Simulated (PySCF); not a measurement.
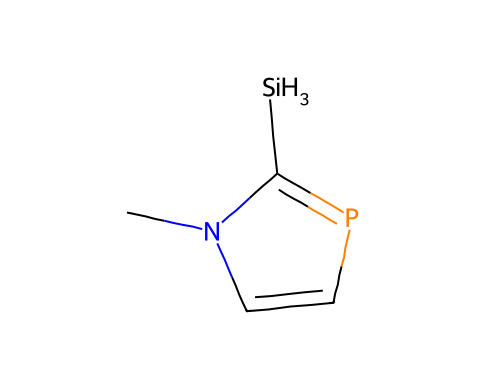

Computed geometry: GFN2-xTB optimisation. No frequency run is at hand to confirm it as a minimum. Method: PBE0/pcSseg-1, gas phase (PySCF 2.14.0).

Predict the main results.

The species is C4H8NPSi (`Cn1ccpc1[SiH3]`).
- dipole moment: 3.63 D
- HOMO energy (Kohn–Sham orbital): −6.40 eV
- LUMO energy (Kohn–Sham orbital): −0.54 eV
- HOMO–LUMO gap: 5.86 eV

The geometry is semi-empirical. Around P, Si such bond lengths and angles can be off by a tenth of an ångström or more and by several degrees, and values that hang on the shape move with them.

The PBE0/pcSseg-1 NMR shielding run behind this (15 atoms in its input) took 21 s on one thread (processor not recorded).
